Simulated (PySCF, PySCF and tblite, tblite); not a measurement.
# C9H8O: a path driven as a shift of bonds, and NMR exchange

Aim: the barrier and rate of a shift of bonds in C9H8O (`O=C1[C@H]2C=C[C@@H]3[C@H](C=C2)[C@H]13`), and what it does to NMR lines.

Computed with tblite 0.8.0 (tight binding) and PySCF 2.14.0 (DFT, with response routines of our own); each step states its level. Atoms count from 0 throughout.

## 1. The starting structure

18 atoms, charge 0, multiplicity 1; geometry from: force field or distance geometry start.

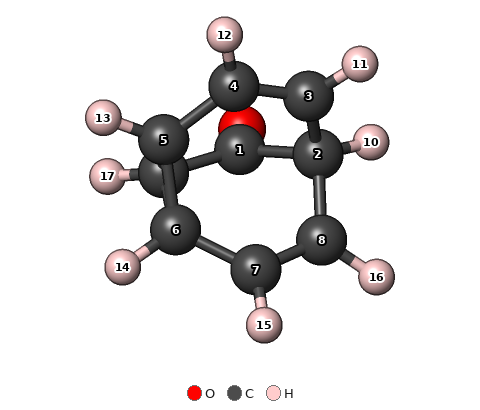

The starting geometry (oxygen red, carbon dark grey, hydrogen pink), atoms numbered.

## 2. GFN2-xTB relaxation, start minimum

The job: settings as JSON, then the geometry in Å.

```
{"job": {"xc": "GFN2-xTB", "basis": "xTB", "kind": "relax"}, "charge": 0, "multiplicity": 1}
O     -1.467900    -1.733000    -1.871000
C     -0.476300    -1.057400    -1.613600
C      0.488600    -0.700300    -2.712400
C      0.529400     0.780400    -2.764400
C      0.376400     1.442200    -1.623800
C      0.406000     0.797100    -0.296000
C      1.325400    -0.357700    -0.023400
C      2.241700    -0.893400    -1.032900
C      1.814100    -1.222500    -2.261000
C     -0.135200    -0.591000    -0.252800
H      0.185400    -1.192600    -3.651900
H      0.685600     1.296200    -3.685900
H      0.213200     2.536100    -1.687000
H      0.094000     1.442800     0.547200
H      1.729300    -0.342500     1.023100
H      3.299200    -1.052600    -0.809700
H      2.414400    -1.846500    -2.921100
H     -0.763000    -0.945000     0.568200
```

Run with:

```sh
OMP_NUM_THREADS=1 python ens_run.py task.json out
```

This one command runs the whole study; its stages follow in the order run.

What it wrote:

```text
step      E/eV     max force
  0    -744.08094    2.446
  1    -744.20593    2.800
  2    -744.27765    1.097
  3    -744.33590    0.906
  4    -744.39766    0.560
  5    -744.42345    0.473
  6    -744.44567    0.487
  7    -744.46864    0.482
  8    -744.48824    0.326
  9    -744.50165    0.362
 10    -744.51544    0.313
 11    -744.53165    0.366
 12    -744.54822    0.340
 13    -744.56024    0.228
 14    -744.56824    0.266
 15    -744.57506    0.224
 16    -744.58244    0.187
 17    -744.58914    0.174
 18    -744.59274    0.130
 19    -744.59493    0.130
 20    -744.59680    0.110
 21    -744.59853    0.096
 22    -744.59984    0.107
 23    -744.60090    0.081
 24    -744.60188    0.080
 25    -744.60279    0.071
 26    -744.60347    0.076
 27    -744.60391    0.061
 28    -744.60418    0.034
 29    -744.60436    0.025
 30    -744.60446    0.026
 31    -744.60454    0.025
 32    -744.60461    0.021
 33    -744.60467    0.018
 34    -744.60471    0.015
 35    -744.60475    0.017
 36    -744.60479    0.016
 37    -744.60484    0.018
 38    -744.60489    0.015
 39    -744.60493    0.014
 40    -744.60496    0.013
 41    -744.60499    0.012
 42    -744.60501    0.010
 43    -744.60502    0.008
 44    -744.60503    0.005
 45    -744.60504    0.004
 46    -744.60504    0.003
 47    -744.60504    0.003
 48    -744.60504    0.003
 49    -744.60504    0.002
```

Gain 0.524 eV; displacement 0.18 Å root mean square.

## 3. Relaxed scan, to the middle

The job: settings as JSON, then the geometry in Å.

```
{"job": {"xc": "GFN2-xTB", "basis": "xTB", "coordinate": [["d", [5, 6], 1], ["d", [3, 8], -1]], "kind": "drive"}, "charge": 0, "multiplicity": 1}
O     -1.474442    -1.930580    -1.760773
C     -0.539822    -1.187235    -1.575801
C      0.417030    -0.767624    -2.673555
C      0.483451     0.735649    -2.760726
C      0.489891     1.457666    -1.643830
C      0.395903     0.810833    -0.335873
C      1.287656    -0.388431    -0.017400
C      2.228332    -0.880305    -1.022973
C      1.836509    -1.084141    -2.277471
C     -0.193376    -0.585860    -0.279463
H      0.134652    -1.229076    -3.619947
H      0.593044     1.180144    -3.737040
H      0.579869     2.532979    -1.663604
H      0.180844     1.464104     0.499718
H      1.614089    -0.463841     1.011694
H      3.247029    -1.053541    -0.711389
H      2.516179    -1.406315    -3.050248
H     -0.836395    -0.844087     0.550214
```

What it wrote:

```text
point  coordinate     E/eV
  0     -0.652     -744.57620
  1     -0.505     -744.50078
  2     -0.349     -744.39558
  3     -0.167     -744.32190
  4      0.000     -744.31059
```

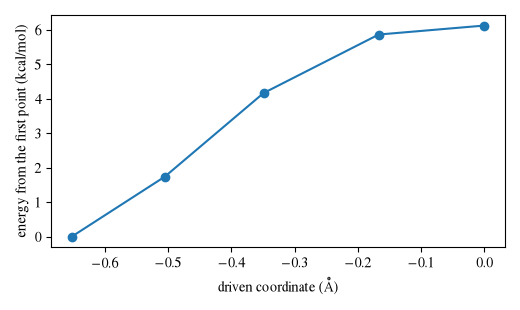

Energy along the scan.

## 4. Relaxed scan, from the middle, back

The job: settings as JSON, then the geometry in Å.

```
{"job": {"xc": "GFN2-xTB", "basis": "xTB", "coordinate": [["d", [5, 6], 1], ["d", [3, 8], -1]], "kind": "drive"}, "charge": 0, "multiplicity": 1}
O     -1.569580    -1.973892    -1.654645
C     -0.613894    -1.232550    -1.546317
C      0.275058    -0.869063    -2.669187
C      0.758679     0.559702    -2.701947
C      0.524304     1.406222    -1.618191
C      0.288199     0.826416    -0.371757
C      1.274325    -0.502201    -0.019899
C      2.183481    -0.826892    -1.026394
C      1.746236    -0.767498    -2.349817
C     -0.209086    -0.594608    -0.277184
H      0.010675    -1.318488    -3.619228
H      0.970318     0.985746    -3.672146
H      0.733442     2.460458    -1.696493
H      0.131615     1.461719     0.487585
H      1.596935    -0.514240     1.010749
H      3.234731    -0.907549    -0.804313
H      2.439887    -0.987629    -3.148357
H     -0.839456    -0.837808     0.569056
```

What it wrote:

```text
point  coordinate     E/eV
  0     -0.102     -744.31374
  1     -0.212     -744.33220
  2     -0.325     -744.38165
  3     -0.429     -744.45085
  4     -0.524     -744.51199
  5     -0.616     -744.56086
  6     -0.704     -744.59299
  7     -0.790     -744.60475
```

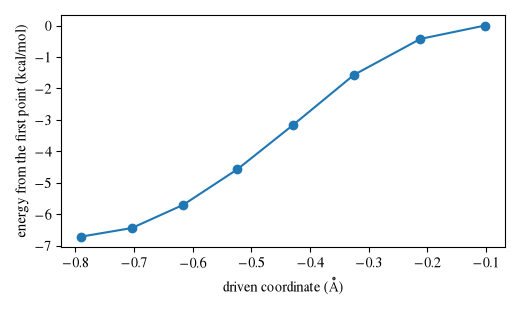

Energy along the scan.

## 5. Relaxed scan, from the middle, on

job is that of step 4.

What it wrote:

```text
point  coordinate     E/eV
  0      0.103     -744.31374
  1      0.212     -744.33271
  2      0.326     -744.38188
  3      0.430     -744.45091
  4      0.524     -744.51200
  5      0.616     -744.56097
  6      0.704     -744.59316
  7      0.790     -744.60487
```

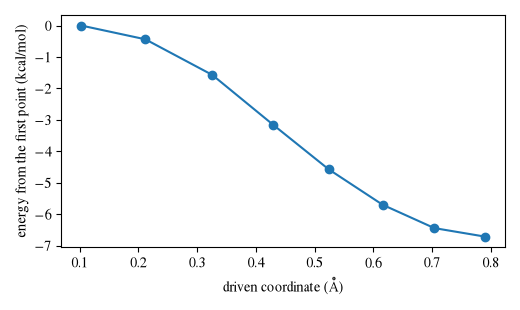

Energy along the scan.

## 6. Nudged elastic band, leg 1

The job: settings as JSON, then the geometry in Å.

```
{"job": {"xc": "GFN2-xTB", "basis": "xTB", "kind": "neb"}, "charge": 0, "multiplicity": 1}
O     -1.469628    -1.938792    -1.775706
C     -0.539254    -1.191474    -1.585405
C      0.421440    -0.766789    -2.677818
C      0.483714     0.736788    -2.762436
C      0.482359     1.457278    -1.644545
C      0.383421     0.808396    -0.338017
C      1.277310    -0.388394    -0.016654
C      2.224587    -0.875992    -1.018116
C      1.839918    -1.079359    -2.274905
C     -0.201661    -0.590225    -0.286749
H      0.145241    -1.227656    -3.626328
H      0.596630     1.183068    -3.737552
H      0.569627     2.532831    -1.662408
H      0.161296     1.459599     0.497358
H      1.598559    -0.464663     1.013966
H      3.242210    -1.046417    -0.701595
H      2.524469    -1.398390    -3.044680
H     -0.848296    -0.851149     0.539195
```

What it wrote:

```text
image   E - E0 / eV
  0       0.0000
  1       0.0340
  2       0.1799
  3       0.2947
  4       0.1677
  5       0.0341
  6       0.0000
```

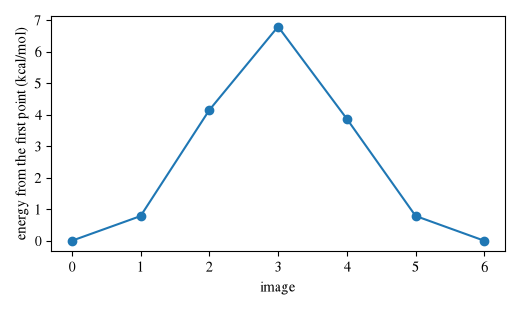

Energy along the band.

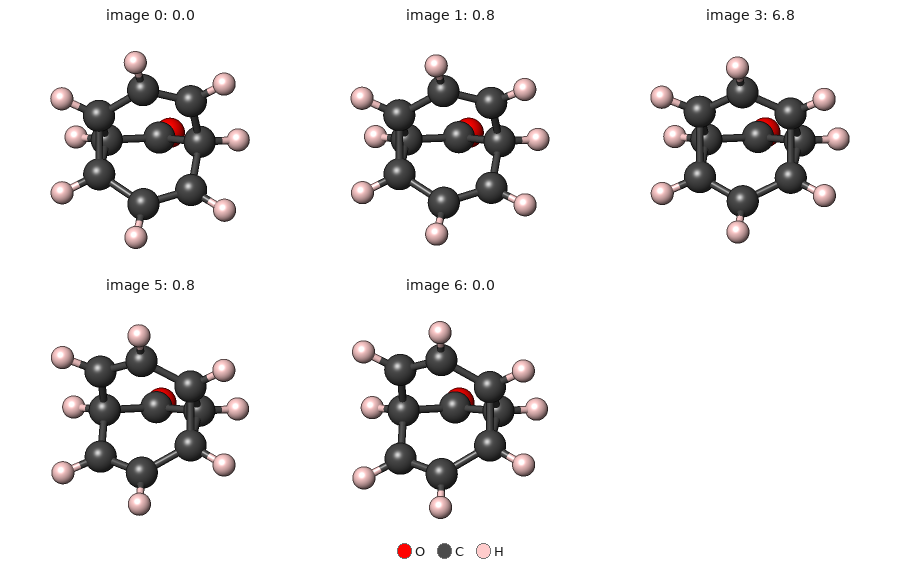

Images along the band, with energies in kcal/mol.

## 7. Saddle search, leg 1

The job: settings as JSON, then the geometry in Å.

```
{"job": {"xc": "GFN2-xTB", "basis": "xTB", "kind": "saddle"}, "charge": 0, "multiplicity": 1}
O     -2.276135    -1.784843    -0.262582
C     -1.326604    -1.035971    -0.155249
C     -0.439551    -0.668239    -1.276495
C      0.048728     0.759137    -1.306669
C     -0.200086     1.608184    -0.223917
C     -0.442972     1.032170     1.019593
C      0.552695    -0.305199     1.376380
C      1.463801    -0.623402     0.374157
C      1.030289    -0.555842    -0.953215
C     -0.928972    -0.392230     1.114511
H     -0.698186    -1.118903    -2.226611
H      0.254793     1.188039    -2.277143
H      0.010425     2.661837    -0.304360
H     -0.595878     1.665981     1.881447
H      0.868162    -0.312725     2.408673
H      2.514818    -0.697242     0.599250
H      1.726951    -0.783692    -1.746376
H     -1.562278    -0.637062     1.958606
```

What it wrote:

```text
step      E/eV     max force
  0    -744.31037   0.0306
  1    -744.31064   0.0050
  2    -744.31064   0.0014
lowest wavenumbers (cm-1): -175.1 147.8 356.1 406.5 445.0 470.7
```

Point group C2v; 1 imaginary mode, 175i cm⁻¹, carried by C3, C8, C5, C6. Steps downhill from it reached both ends.

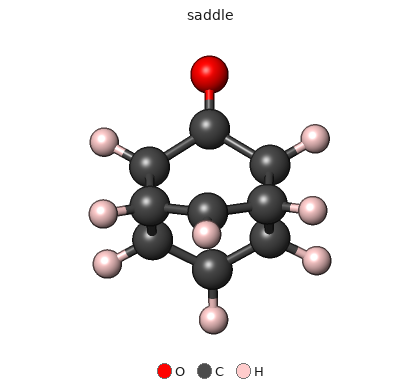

The saddle point.

## 8. Shieldings, start: PBE0/pcSseg-1 in dimethylsulfoxide

The job: settings as JSON, then the geometry in Å.

```
{"job": {"kind": "nmr", "xc": "PBE0", "basis": "pcSseg-1", "solvent": "dimethylsulfoxide", "pop": false}, "charge": 0, "multiplicity": 1}
O     -1.474442    -1.930580    -1.760773
C     -0.539822    -1.187235    -1.575801
C      0.417030    -0.767624    -2.673555
C      0.483451     0.735649    -2.760726
C      0.489891     1.457666    -1.643830
C      0.395903     0.810833    -0.335873
C      1.287656    -0.388431    -0.017400
C      2.228332    -0.880305    -1.022973
C      1.836509    -1.084141    -2.277471
C     -0.193376    -0.585860    -0.279463
H      0.134652    -1.229076    -3.619947
H      0.593044     1.180144    -3.737040
H      0.579869     2.532979    -1.663604
H      0.180844     1.464104     0.499718
H      1.614089    -0.463841     1.011694
H      3.247029    -1.053541    -0.711389
H      2.516179    -1.406315    -3.050248
H     -0.836395    -0.844087     0.550214
```

What it wrote:

```text
coarse grid: 15824 points
cycle   1  E = -422.2147696247  dE =  2.114e+00  |g| = 7.652e-01  |ddm| = 4.146e+00
cycle   2  E = -421.9705722386  dE =  2.442e-01  |g| = 1.385e+00  |ddm| = 2.191e+00
cycle   3  E = -422.3264092673  dE = -3.558e-01  |g| = 1.577e-01  |ddm| = 1.631e+00
cycle   4  E = -422.3318216238  dE = -5.412e-03  |g| = 5.318e-02  |ddm| = 2.395e-01
cycle   5  E = -422.3324564439  dE = -6.348e-04  |g| = 1.001e-02  |ddm| = 7.654e-02
cycle   6  E = -422.3324730749  dE = -1.663e-05  |g| = 5.101e-03  |ddm| = 1.175e-02
cycle   7  E = -422.3324788860  dE = -5.811e-06  |g| = 1.112e-03  |ddm| = 4.607e-03
final grid: 155056 points
cycle   8  E = -422.4043415754  dE = -3.795e-05  |g| = 1.315e-02  |ddm| = 5.836e-02
cycle   9  E = -422.4042628843  dE =  7.869e-05  |g| = 2.428e-02  |ddm| = 3.907e-02
cycle  10  E = -422.4043777766  dE = -1.149e-04  |g| = 2.014e-03  |ddm| = 2.541e-02
cycle  11  E = -422.4043786443  dE = -8.677e-07  |g| = 3.339e-04  |ddm| = 1.945e-03
cycle  12  E = -422.4043786649  dE = -2.055e-08  |g| = 1.312e-04  |ddm| = 5.181e-04
cycle  13  E = -422.4043786686  dE = -3.705e-09  |g| = 5.209e-05  |ddm| = 1.508e-04
cycle  14  E = -422.4043786692  dE = -6.552e-10  |g| = 1.271e-05  |ddm| = 5.449e-05
converged SCF energy = -422.4043786692

GIAO shielding tensors (ppm)
atom      isotropic    diamagn.    paramagn.     s11        s22        s33       span
  0 O     -278.493     400.044    -678.537   -874.905   -332.716    372.142   1247.047
  1 C      -33.517     242.261    -275.778   -124.456    -85.042    108.947    233.402
  2 C      132.054     258.648    -126.594    118.592    127.998    149.572     30.980
  3 C       50.634     255.593    -204.959    -41.064     41.343    151.623    192.687
  4 C       58.749     248.712    -189.963    -43.431     54.415    165.264    208.695
  5 C      148.534     246.749     -98.215    113.809    158.872    172.920     59.111
  6 C      148.540     249.508    -100.968    113.830    158.867    172.923     59.093
  7 C       58.754     248.587    -189.832    -43.432     54.424    165.272    208.704
  8 C       50.625     256.029    -205.404    -41.083     41.347    151.611    192.694
  9 C      157.775     246.810     -89.035    126.053    149.623    197.648     71.595
 10 H       28.514      33.260      -4.747     25.506     26.072     33.963      8.458
 11 H       25.258      30.442      -5.184     22.523     25.630     27.622      5.099
 12 H       25.601      28.765      -3.163     22.576     26.327     27.900      5.324
 13 H       28.477      30.366      -1.888     22.092     25.802     37.538     15.446
 14 H       28.478      30.495      -2.017     22.092     25.802     37.538     15.446
 15 H       25.601      28.103      -2.502     22.576     26.327     27.899      5.323
 16 H       25.257      29.839      -4.582     22.521     25.629     27.621      5.100
 17 H       29.263      31.043      -1.779     23.781     26.877     37.132     13.350
```

Wall time 68 s (1 thread of Arm Neoverse N1, shared host); peak memory 1 GiB.

This run: HOMO -6.72 eV, LUMO -0.79 eV; dipole 4.69 D.

## 9. Shieldings, saddle of leg 1: PBE0/pcSseg-1 in dimethylsulfoxide

The job: settings as JSON, then the geometry in Å.

```
{"job": {"kind": "nmr", "xc": "PBE0", "basis": "pcSseg-1", "solvent": "dimethylsulfoxide", "pop": false}, "charge": 0, "multiplicity": 1}
O     -2.282876    -1.776982    -0.267662
C     -1.328721    -1.034344    -0.155706
C     -0.437057    -0.668896    -1.275378
C      0.042396     0.760980    -1.307079
C     -0.199173     1.607029    -0.224943
C     -0.437233     1.027012     1.021165
C      0.552214    -0.297441     1.376716
C      1.465481    -0.621275     0.373247
C      1.032451    -0.564348    -0.951297
C     -0.930216    -0.395570     1.115206
H     -0.698811    -1.119389    -2.225151
H      0.257578     1.186908    -2.276153
H      0.007759     2.661596    -0.302793
H     -0.599270     1.662130     1.879770
H      0.871999    -0.307216     2.408453
H      2.516442    -0.696492     0.598679
H      1.729110    -0.782953    -1.747352
H     -1.562071    -0.640749     1.960276
```

What it wrote:

```text
coarse grid: 15824 points
cycle   1  E = -422.1863378711  dE =  2.248e+00  |g| = 7.739e-01  |ddm| = 4.191e+00
cycle   2  E = -421.9189862224  dE =  2.674e-01  |g| = 1.423e+00  |ddm| = 2.492e+00
cycle   3  E = -422.2998802044  dE = -3.809e-01  |g| = 1.576e-01  |ddm| = 1.887e+00
cycle   4  E = -422.3051935765  dE = -5.313e-03  |g| = 5.569e-02  |ddm| = 2.959e-01
cycle   5  E = -422.3058924204  dE = -6.988e-04  |g| = 9.622e-03  |ddm| = 9.795e-02
cycle   6  E = -422.3059093679  dE = -1.695e-05  |g| = 4.375e-03  |ddm| = 1.591e-02
cycle   7  E = -422.3059137172  dE = -4.349e-06  |g| = 6.993e-04  |ddm| = 4.555e-03
final grid: 155056 points
cycle   8  E = -422.3765880577  dE = -3.401e-05  |g| = 1.301e-02  |ddm| = 6.129e-02
cycle   9  E = -422.3765087441  dE =  7.931e-05  |g| = 2.421e-02  |ddm| = 4.537e-02
cycle  10  E = -422.3766235730  dE = -1.148e-04  |g| = 1.998e-03  |ddm| = 2.949e-02
cycle  11  E = -422.3766244221  dE = -8.492e-07  |g| = 3.171e-04  |ddm| = 2.303e-03
cycle  12  E = -422.3766244424  dE = -2.030e-08  |g| = 8.054e-05  |ddm| = 6.037e-04
cycle  13  E = -422.3766244437  dE = -1.239e-09  |g| = 3.373e-05  |ddm| = 1.071e-04
cycle  14  E = -422.3766244439  dE = -2.651e-10  |g| = 5.715e-06  |ddm| = 4.122e-05
converged SCF energy = -422.3766244439

GIAO shielding tensors (ppm)
atom      isotropic    diamagn.    paramagn.     s11        s22        s33       span
  0 O     -190.889     399.415    -590.304   -666.121   -300.036    393.489   1059.609
  1 C      -15.145     242.412    -257.557    -93.178    -67.635    115.377    208.555
  2 C      136.854     254.017    -117.162     95.993    131.181    183.389     87.396
  3 C      112.947     253.337    -140.390     39.553    139.213    160.075    120.522
  4 C       75.948     246.589    -170.642     -0.799     49.851    178.791    179.589
  5 C      113.117     253.322    -140.205     39.852    139.331    160.169    120.317
  6 C      113.120     253.322    -140.202     39.857    139.341    160.163    120.306
  7 C       75.939     246.586    -170.647     -0.808     49.834    178.791    179.599
  8 C      112.945     253.338    -140.393     39.551    139.214    160.070    120.519
  9 C      136.902     254.017    -117.115     95.952    131.225    183.528     87.576
 10 H       28.213      31.445      -3.232     23.443     25.874     35.322     11.879
 11 H       26.299      30.296      -3.997     19.530     25.211     34.156     14.625
 12 H       26.902      29.588      -2.686     20.960     27.056     32.690     11.730
 13 H       26.305      30.295      -3.990     19.530     25.212     34.173     14.643
 14 H       26.305      30.294      -3.990     19.530     25.212     34.173     14.643
 15 H       26.901      29.587      -2.686     20.959     27.056     32.688     11.729
 16 H       26.299      30.296      -3.997     19.530     25.211     34.155     14.625
 17 H       28.214      31.442      -3.228     23.441     25.875     35.325     11.883
```

Wall time 81 s (1 thread of Arm Neoverse N1, shared host); peak memory 1.1 GiB.

In short: HOMO -5.70 eV, LUMO -0.70 eV; dipole 5.15 D.

The fields below are evaluated on a grid from the run's orbitals.

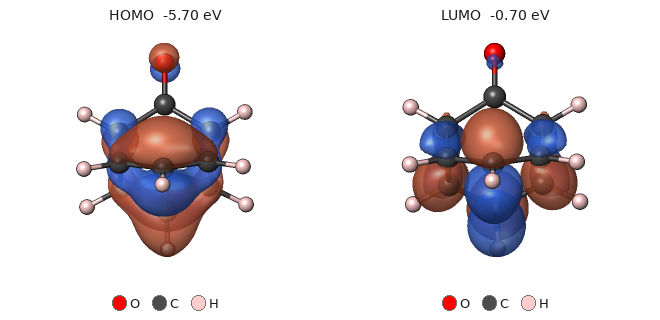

PBE0/pcSseg-1 orbitals near the gap, drawn at the value that encloses 70 % of each; the two colours are the two signs.

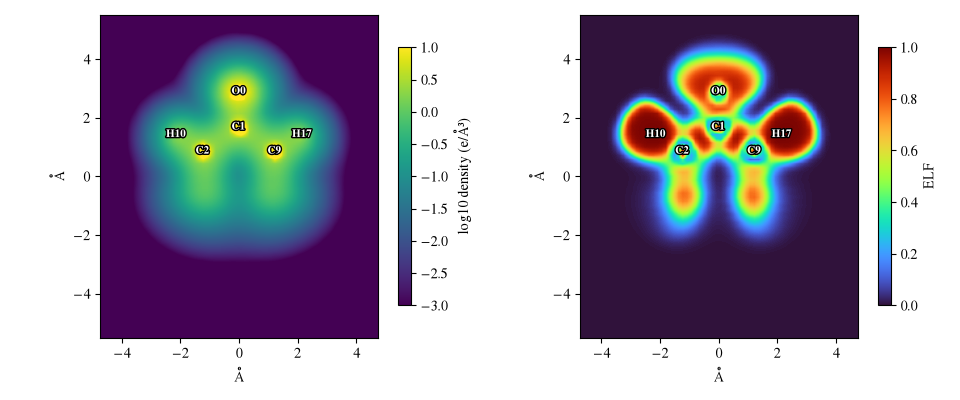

Density (left) and ELF (right) in a plane through or near 6 of the atoms.

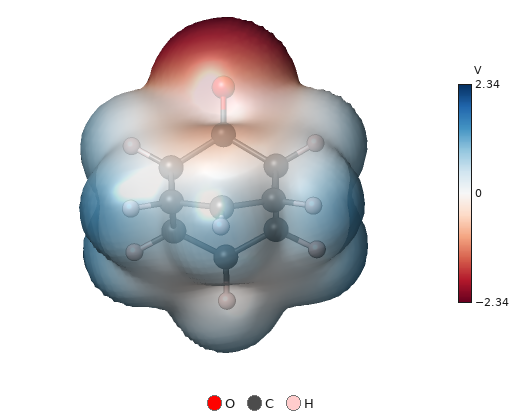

The potential that a unit positive charge feels on the 0.002 e/bohr³ surface, from -2.34 V near O0 to 1.35 V near H16.

(Continued in part 2 of 2.)
